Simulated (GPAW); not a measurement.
# RuAu (Pm-3m) in GPAW: convergence with density grid spacing (A)

Aim: find how far density grid spacing (A) must go before the results for RuAu settle, at PBE. This setting moves, with any that are tied to it; all else stays.

Everything below comes from runs of GPAW 26.7.0. Logs are shortened: lines on timing, memory, paths and dates and some standing lists are left out, and cuts for length are marked. The log counts tension as positive stress, the text compression.

## Step 1: The structure

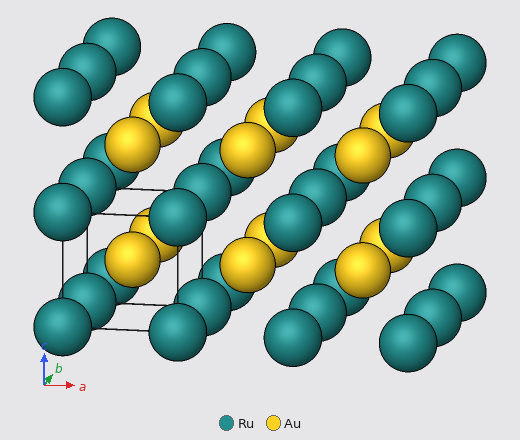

The structure, seen slightly off an axis (ruthenium teal, gold amber).

The cell was built by a generator and needn't be a form met in nature.

## Step 2: With density grid spacing (A) 0.24

The input, run.py:

```python
from ase.dft.bandgap import bandgap
from ase.io import read, write
from ase.units import GPa
from gpaw import GPAW, PW

atoms = read('POSCAR')

calc = GPAW(mode=PW(600),
            h=0.24,
            xc='PBE',
            kpts={'size': (8, 8, 8), 'gamma': True},
            occupations={'name': 'fermi-dirac', 'width': 0.05},
            nbands=26,
            convergence={'density': 1e-05, 'energy': 1e-05},
            maxiter=100,
            txt='gpaw.txt')
atoms.calc = calc
energy = atoms.get_potential_energy()
forces = atoms.get_forces()
stress = atoms.get_stress()
calc.write('gs.gpw')
write('result.traj', atoms)
print(f'Energy: {energy:.6f} eV')
print('Forces (eV/A):')
print(forces.round(4))
print('Stress (GPa):', (stress / GPa).round(3))
print('Fermi level:', round(calc.get_fermi_level(), 4), 'eV')
print(f'Gap: {bandgap(calc)[0]:.4f} eV, direct: {bandgap(calc, direct=True)[0]:.4f} eV')
```

The input, POSCAR:

```
RuAu
1.0
    3.1648100000      0.0000000000      0.0000000000
    0.0000000000      3.1648100000      0.0000000000
    0.0000000000      0.0000000000      3.1648100000
Ru Au
1 1
Direct
    0.0000000000      0.0000000000      0.0000000000
    0.5000000000      0.5000000000      0.5000000000
```

Potentials or basis: GPAW PAW data sets (gpaw-data 1.2.1), pw.

Started as:

```sh
$ OMP_NUM_THREADS=1 python run.py
```

It took 15 s on 1 thread of Arm Neoverse V1, shared host; peak memory 0.15 GiB.

What came out:

* Free energy: -11.3882 eV
* Pressure: 2.0 GPa
* Band gap on the k mesh: none (metal or under the smearing width)

## Step 3: With density grid spacing (A) 0.2

run.py: that of step 2 with these lines changed.

```diff
@@ -8,3 +8,3 @@
 calc = GPAW(mode=PW(600),
-            h=0.24,
+            h=0.2,
             xc='PBE',
```

POSCAR is that of step 2.

Potentials or basis: GPAW PAW data sets (gpaw-data 1.2.1), pw.

Started as:

```sh
$ OMP_NUM_THREADS=1 python run.py
```

Run time: 15 s. Hardware: 1 thread of Arm Neoverse V1, shared host; peak memory 0.15 GiB.

Results:

* Free energy: -11.3879 eV
* Pressure: 2.0 GPa
* Band gap on the k mesh: none (metal or under the smearing width)

## Step 4: With density grid spacing (A) 0.17

run.py: that of step 3 with these lines changed.

```diff
@@ -8,3 +8,3 @@
 calc = GPAW(mode=PW(600),
-            h=0.2,
+            h=0.17,
             xc='PBE',
```

POSCAR is that of step 3.

Started as:

```sh
$ OMP_NUM_THREADS=1 python run.py
```

It took 19 s on 1 thread of Arm Neoverse V1, shared host; peak memory 0.16 GiB.

Results:

| Property | Result |
| --- | --- |
| Free energy | -11.3881 eV |
| Pressure | 2.0 GPa |
| Band gap on the k mesh | none (metal or under the smearing width) |

## Step 5: With density grid spacing (A) 0.15

run.py: that of step 4 with these lines changed.

```diff
@@ -8,3 +8,3 @@
 calc = GPAW(mode=PW(600),
-            h=0.17,
+            h=0.15,
             xc='PBE',
```

POSCAR is that of step 4.

Started as:

```sh
$ OMP_NUM_THREADS=1 python run.py
```

It took 32 s on 1 thread of Arm Neoverse V1, shared host; peak memory 0.17 GiB.

Results (log left out):

```yaml
Free_energy: -11.3882 eV
Pressure: 2.0 GPa
Band_gap_on_the_k_mesh: none (metal or under the smearing width)
```

## Step 6: With density grid spacing (A) 0.13

run.py: that of step 5 with these lines changed.

```diff
@@ -8,3 +8,3 @@
 calc = GPAW(mode=PW(600),
-            h=0.15,
+            h=0.13,
             xc='PBE',
```

POSCAR is that of step 5.

Potentials or basis: GPAW PAW data sets (gpaw-data 1.2.1), pw.

Started as:

```sh
$ OMP_NUM_THREADS=1 python run.py
```

Run time: 30 s. Hardware: 1 thread of Arm Neoverse V1, shared host; peak memory 0.18 GiB.

The run converged. Its results:

```yaml
Free_energy: -11.3882 eV
Pressure: 2.0 GPa
Band_gap_on_the_k_mesh: none (metal or under the smearing width)
```

## Step 7: With density grid spacing (A) 0.11

run.py: that of step 6 with these lines changed.

```diff
@@ -8,3 +8,3 @@
 calc = GPAW(mode=PW(600),
-            h=0.13,
+            h=0.11,
             xc='PBE',
```

POSCAR is that of step 6.

Started as:

```sh
$ OMP_NUM_THREADS=1 python run.py
```

Wall time 55 s (1 thread of Arm Neoverse V1, shared host); peak memory 0.21 GiB.

Results (log left out):

| Property | Result |
| --- | --- |
| Free energy | -11.3882 eV |
| Pressure | 2.0 GPa |
| Band gap on the k mesh | none (metal or under the smearing width) |

## Step 8: With density grid spacing (A) 0.09

run.py: that of step 7 with these lines changed.

```diff
@@ -8,3 +8,3 @@
 calc = GPAW(mode=PW(600),
-            h=0.11,
+            h=0.09,
             xc='PBE',
```

POSCAR is that of step 7.

Potentials or basis: GPAW PAW data sets (gpaw-data 1.2.1), pw.

Started as:

```sh
$ OMP_NUM_THREADS=1 python run.py
```

gpaw.txt:

```text
__  _  _
 | _ |_)|_||  |
 |__||  | ||/\| - 26.7.0

Input parameters:
  mode=PW(ecut=600.0),
  convergence={'density': 1e-05, 'energy': 1e-05},
  h=0.09,
  kpts=MonkhorstPack(size=(8, 8, 8), gamma=True),
  maxiter=100,
  nbands=26,
  occupations=Occupations(name='fermi-dirac', width=0.05),
  xc=XC(name='PBE')

Diagonalizing LCAO Hamiltonian
Converting LCAO to pw mode
   .-------.
  /|       |
 * |       |
 | |  Au   |
 | .-------.
 |/       /
 Ru------*

Atoms  # Å, Bohr magnetons
|   | symbol |        x |        y |        z |    initial magnetic moments |
|---|--------|----------|----------|----------|-----------------------------|
| 0 |     Ru | 0.000000 | 0.000000 | 0.000000 | ( 0.0000,  0.0000,  0.0000) |
| 1 |     Au | 1.582405 | 1.582405 | 1.582405 | ( 0.0000,  0.0000,  0.0000) |

Unit cell  # Å
| periodic |        x |        y |        z |  lengths |    angles |
|----------|----------|----------|----------|----------|-----------|
|      yes | 3.164810 | 0.000000 | 0.000000 | 3.164810 | 90.000000 |
|      yes | 0.000000 | 3.164810 | 0.000000 | 3.164810 | 90.000000 |
|      yes | 0.000000 | 0.000000 | 3.164810 | 3.164810 | 90.000000 |

Number of symmetries: 48
Symmetry operations  # r_c * U_cc + t_c -> r_c
|    | kind |            matrix            |
|----|------|------------------------------|
|  0 |  E   |  1, 0, 0,  0, 1, 0,  0, 0, 1 |
|  1 |  σ   |  1, 0, 0,  0, 1, 0,  0, 0,-1 |
|  2 |  σ   |  1, 0, 0,  0, 0, 1,  0, 1, 0 |
|  3 |  C4  |  1, 0, 0,  0, 0, 1,  0,-1, 0 |
|  4 |  C4  |  1, 0, 0,  0, 0,-1,  0, 1, 0 |
|  5 |  σ   |  1, 0, 0,  0, 0,-1,  0,-1, 0 |
|  6 |  σ   |  1, 0, 0,  0,-1, 0,  0, 0, 1 |
|  7 |  C2  |  1, 0, 0,  0,-1, 0,  0, 0,-1 |
|  8 |  σ   |  0, 1, 0,  1, 0, 0,  0, 0, 1 |
|  9 |  C2  |  0, 1, 0,  1, 0, 0,  0, 0,-1 |
| 10 |  C3  |  0, 1, 0,  0, 0, 1,  1, 0, 0 |
| 11 |  S6  |  0, 1, 0,  0, 0, 1, -1, 0, 0 |
| 12 |  S6  |  0, 1, 0,  0, 0,-1,  1, 0, 0 |
| 13 |  C3  |  0, 1, 0,  0, 0,-1, -1, 0, 0 |
| 14 |  C4  |  0, 1, 0, -1, 0, 0,  0, 0, 1 |
| 15 |  S4  |  0, 1, 0, -1, 0, 0,  0, 0,-1 |
| 16 |  C3  |  0, 0, 1,  1, 0, 0,  0, 1, 0 |
| 17 |  S6  |  0, 0, 1,  1, 0, 0,  0,-1, 0 |
| 18 |  σ   |  0, 0, 1,  0, 1, 0,  1, 0, 0 |
| 19 |  C4  |  0, 0, 1,  0, 1, 0, -1, 0, 0 |
| 20 |  C2  |  0, 0, 1,  0,-1, 0,  1, 0, 0 |
| 21 |  S4  |  0, 0, 1,  0,-1, 0, -1, 0, 0 |
| 22 |  S6  |  0, 0, 1, -1, 0, 0,  0, 1, 0 |
| 23 |  C3  |  0, 0, 1, -1, 0, 0,  0,-1, 0 |
| 24 |  S6  |  0, 0,-1,  1, 0, 0,  0, 1, 0 |
| 25 |  C3  |  0, 0,-1,  1, 0, 0,  0,-1, 0 |
| 26 |  C4  |  0, 0,-1,  0, 1, 0,  1, 0, 0 |
| 27 |  σ   |  0, 0,-1,  0, 1, 0, -1, 0, 0 |
| 28 |  S4  |  0, 0,-1,  0,-1, 0,  1, 0, 0 |
| 29 |  C2  |  0, 0,-1,  0,-1, 0, -1, 0, 0 |
| 30 |  C3  |  0, 0,-1, -1, 0, 0,  0, 1, 0 |
| 31 |  S6  |  0, 0,-1, -1, 0, 0,  0,-1, 0 |
| 32 |  C4  |  0,-1, 0,  1, 0, 0,  0, 0, 1 |
| 33 |  S4  |  0,-1, 0,  1, 0, 0,  0, 0,-1 |
| 34 |  S6  |  0,-1, 0,  0, 0, 1,  1, 0, 0 |
| 35 |  C3  |  0,-1, 0,  0, 0, 1, -1, 0, 0 |
| 36 |  C3  |  0,-1, 0,  0, 0,-1,  1, 0, 0 |
| 37 |  S6  |  0,-1, 0,  0, 0,-1, -1, 0, 0 |
| 38 |  σ   |  0,-1, 0, -1, 0, 0,  0, 0, 1 |
| 39 |  C2  |  0,-1, 0, -1, 0, 0,  0, 0,-1 |
| 40 |  σ   | -1, 0, 0,  0, 1, 0,  0, 0, 1 |
| 41 |  C2  | -1, 0, 0,  0, 1, 0,  0, 0,-1 |
| 42 |  C2  | -1, 0, 0,  0, 0, 1,  0, 1, 0 |
| 43 |  S4  | -1, 0, 0,  0, 0, 1,  0,-1, 0 |
| 44 |  S4  | -1, 0, 0,  0, 0,-1,  0, 1, 0 |
| 45 |  C2  | -1, 0, 0,  0, 0,-1,  0,-1, 0 |
| 46 |  C2  | -1, 0, 0,  0,-1, 0,  0, 0, 1 |
| 47 |  i   | -1, 0, 0,  0,-1, 0,  0, 0,-1 |

BZ-sampling:
  Number of BZ points: 512
  Number of IBZ points: 35

  Monkhorst-Pack size: [8, 8, 8]
  Monkhorst-Pack shift: [0.0625, 0.0625, 0.0625]

K-points  # in reciprocal-cell coordinates
|     |                                coordinates |     weight |
|-----|--------------------------------------------|------------|
|   0 | (  0.00000000,   0.00000000,   0.00000000) | 0.00195312 |
|   1 | (  0.12500000,   0.00000000,   0.00000000) | 0.01171875 |
|   2 | (  0.12500000,   0.12500000,   0.00000000) | 0.02343750 |
|   3 | (  0.12500000,   0.12500000,   0.12500000) | 0.01562500 |
|   4 | (  0.25000000,   0.00000000,   0.00000000) | 0.01171875 |
|   5 | (  0.25000000,   0.12500000,   0.00000000) | 0.04687500 |
|   6 | (  0.25000000,   0.12500000,   0.12500000) | 0.04687500 |
|   7 | (  0.25000000,   0.25000000,   0.00000000) | 0.02343750 |
|   8 | (  0.25000000,   0.25000000,   0.12500000) | 0.04687500 |
|   9 | (  0.25000000,   0.25000000,   0.25000000) | 0.01562500 |
| ... |                                            |            |
|  34 | (  0.50000000,   0.50000000,   0.50000000) | 0.00195312 |

Plane wave coefficients: 1074
Cutoff: 600.0 eV

Spin-components: 1 (collinear spins)
Bands:           26
Projectors:      12
Spin-degeneracy: 2
Datatype:        complex128

Parallelization:
  kpt:    1
  domain: 1
  band:   1

Density:
  Valence electrons: 27.0
  Components: 1
  Grid points: [36 36 36]
  Charge: 0.0  # |e|

Potential:
  Grid points: [36 36 36]

species:
  Ru:
    name:    Ruthenium
    Z:       44.0
    valence: 16
    core:    28
    charge:  0.0  # [|e|]
    compensation charges:
      type: gauss
      rc: 0.39  # [Å]
      lmax: 2
    cutoffs:
      filter: 2.16  # [Å]
      core: 1.30  # [Å]
    projectors
    | kind |    occ | energy [eV] | rcut [Å] |
    |------|--------|-------------|----------|
    |   4s |  2.000 |     -76.316 |    1.281 |
    |   5s |  1.000 |      -4.236 |    1.281 |
    |   4p |  6.000 |     -46.423 |    1.286 |
    |   5p |  0.000 |      -0.913 |    1.286 |
    |   4d |  7.000 |      -5.203 |    1.254 |
    |    d |        |      22.008 |    1.254 |

    Using partial waves for Ru as LCAO basis

  Au:
    name:    Gold
    Z:       79.0
    valence: 11
    core:    68
    charge:  0.0  # [|e|]
    compensation charges:
      type: gauss
      rc: 0.42  # [Å]
      lmax: 2
    cutoffs:
      filter: 2.33  # [Å]
      core: 2.81  # [Å]
    projectors
    | kind |    occ | energy [eV] | rcut [Å] |
    |------|--------|-------------|----------|
    |   6s |  1.000 |      -5.728 |    1.323 |
    |   6p |  0.000 |      -0.775 |    1.323 |
    |   5d | 10.000 |      -6.891 |    1.323 |
    |    s |        |      21.484 |    1.323 |
    |    p |        |      26.436 |    1.323 |
    |    d |        |      20.321 |    1.323 |

    Using partial waves for Au as LCAO basis

Reference energy: -639843.396092  # eV

eigensolver:
  PPCG
  Converge bands: occupied
  niter=2

density mixing:
  MSR1-Mixer
  Pratt-step length: 0.05
  Maximum mixing coefficient: 0.75
  Old densities: 10
  SVD Regularization: 0.005
  Good broyden scale: 1.0
  Trust region scale: 1.0
  Backstep threshold: 4.0
  History deletion threshold: 6.0
  Fourier metric: weight=20.0, sigma=0.015

occupation numbers:
  Fermi-Dirac:
    width: 0.0500  # eV

poisson solver:
  ecut: 4800.0  # eV

xc functional:
  name: PBE with 2 nearest neighbor stencil

convergence criteria:
- Maximum integral of absolute [dens]ity change: 1e-05 electrons / valence electron
- Maximum [total energy] change in last 3 cyles: 1e-05 eV / valence electron
- Maximum integral of absolute [eigenst]ate change: 4e-08 eV^2 / valence electron
maximum number of iterations: 100

SCF iterations
|iter     | |      energy | eigst |  dens |
|---------|-|-------------|-------|-------|
|iter:   1| |  -12.586377 | -0.00 |       |
|iter:   2| |  -12.313212 | -2.61 | -1.07 |
|iter:   3| |  -11.539754 | -1.75 | -1.12 |
|iter:   4| |  -11.427376 | -2.46 | -1.59 |
|iter:   5| |  -11.378536 | -3.36 | -1.80 |
|iter:   6| |  -11.375925 | -4.14 | -2.41 |
|iter:   7| |  -11.375176 | -4.48 | -2.64 |
|iter:   8| |  -11.375175 | -7.01 | -3.89 |
|iter:   9| |  -11.375175c| -7.20 | -4.23 |
|iter:  10| |  -11.375175c| -8.74c| -5.20c|

Converged in 10 steps
Energy contributions relative to reference atoms: (reference = -639843.396092)

Energy contributions:
  Kinetic:         -15.386254
  Coulomb:          10.248211
  Zero:             -0.036722
  External:          0.000000
  Xc:               -6.187362
  Entropy:          -0.026094
  Spinorbit:         0.000000
  ----------------------------
  Free energy:     -11.388222
  Extrapolated:    -11.375175

dipole moment: (-10.965620, -10.965620, -10.965620)  # |e|*Ang

Fermi level: 10.922
Eigenvalues  # (at kpt = [0.000, 0.000, 0.000])
| band index |      eig [eV] | occ [0-2] |
|------------|---------------|-----------|
|          0 |       -61.579 |     2.000 |
|        ... |               |           |
|          4 |         2.012 |     2.000 |
|          5 |         4.363 |     2.000 |
|          6 |         4.363 |     2.000 |
|          7 |         6.607 |     2.000 |
|          8 |         6.607 |     2.000 |
|          9 |         6.607 |     2.000 |
[... 8 lines left out ...]
|         18 |        25.254 |     0.000 |
|         19 |        28.417 |     0.000 |
|        ... |               |           |
|         25 |        37.118 |     0.000 |

No gap
No difference between direct/indirect transitions

Forces  # eV/Ang
|       x |        y |       z |
|---------|----------|---------|
| 0.00000 |  0.00000 | 0.00000 |  # Ru   0
| 0.00000 | -0.00000 | 0.00000 |  # Au   1

Stress tensor  # eV/Ang^3
|         x |         y |         z |
|-----------|-----------|-----------|
| -0.012336 |  0.000000 |  0.000000 |
|  0.000000 | -0.012336 |  0.000000 |
|  0.000000 |  0.000000 | -0.012336 |

# Writing to gs.gpw (mode='')
```

Run time: 84 s. Hardware: 1 thread of Arm Neoverse V1, shared host; peak memory 0.27 GiB.

What came out:

* Free energy: -11.3882 eV
* Pressure: 2.0 GPa
* Band gap on the k mesh: none (metal or under the smearing width)

## Step 9: Summary

```csv
density grid spacing (A),"energy less the tightest run, at zero smearing (meV/atom)",SCF cycles,CPU time (s),peak memory (GiB)
0.24,0.02,10,15,0.15
0.2,0.15,10,15,0.15
0.17,0.06,10,19,0.16
0.15,0.02,10,32,0.17
0.13,0.02,10,29,0.18
0.11,0.01,10,55,0.21
0.09,0.00,10,82,0.27
```

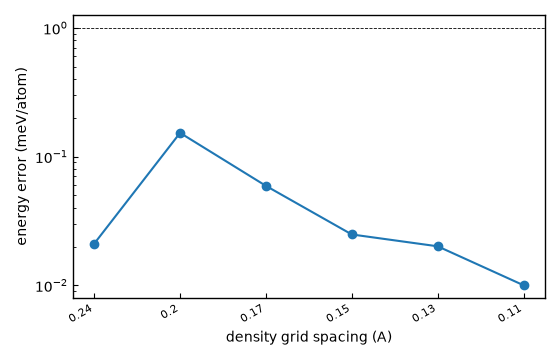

Size of the energy error against the tightest run, which is left out; errors under 0.01 meV/atom are drawn at 0.01, and the dashed line marks 1 meV/atom.

Against the tightest run, the energy stays within 1 meV/atom from 0.24 on. The tightest run that finished is the yardstick and may itself not be fully converged.

Caveats: with these Cu and Au data sets, volumes or pressures lay over 1.5 % or 2 GPa off other programs in two to four cells of ten.
